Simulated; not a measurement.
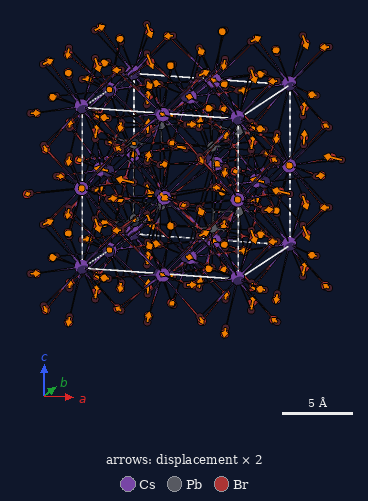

This is a relaxation of a defect cell of composition Cs₇Pb₈Br₂₃. The starting structure is drawn faded, the final one solid; orange arrows show the displacements, magnified 2 times.

A ball-and-stick model of the cell of the calculation, seen slightly off an axis.

These are results of an electronic-structure code, DFT, PBEsol, PAW, plane waves, not measurements. Set-up: plane-wave cutoff 420 eV; k-point mesh 1 × 1 × 1; mesh shifted by (0.25, 0.25, 0.25); no spin polarisation; atoms relaxed in a fixed cell; force threshold 0.03 eV/Å; at most 80 steps.

**Atoms of which element are displaced furthest, and by how much?**

Bromine: up to 0.89 Å, against 0.63 Å for caesium.

**What happened in the run?**

After 16 geometry steps the energy has fallen by 0.992 eV per cell of the calculation. Largest force component: 0.63 eV/Å at the start, 0.03 eV/Å at the end. The largest move is that of a Br atom, 0.89 Å along [−3 1 0]. Largest moves by element: Br 0.89 Å, Cs 0.63 Å, Pb 0.25 Å. The cell doesn't change. Near-neighbour distances that change, for instance: Br–Cs 4.176 → 5.509 Å, Br–Cs 4.145 → 5.266 Å, Br–Cs 4.126 → 5.027 Å, Br–Cs 4.165 → 5.032 Å. Near contacts open: Br–Cs (4.18 → 5.51 Å). Bond angles that change, for instance: Pb–Br–Pb 177.8° → 146.8°, Pb–Br–Pb 178.2° → 150.5°, Pb–Br–Pb 179.7° → 153.2°.

The PBEsol relaxation behind this (38 atoms in its input) needed 19 s on one NVIDIA GB300 GPU, with 8 threads of Arm Neoverse V2. Command: `dft run in.yaml --threads 8 --pin off --max-ram 118750MiB --runs-dir r --events-out ev --progress --plain --backend cuda --devices 0,`. The host was shared, so the time is rough. The program was a development build.
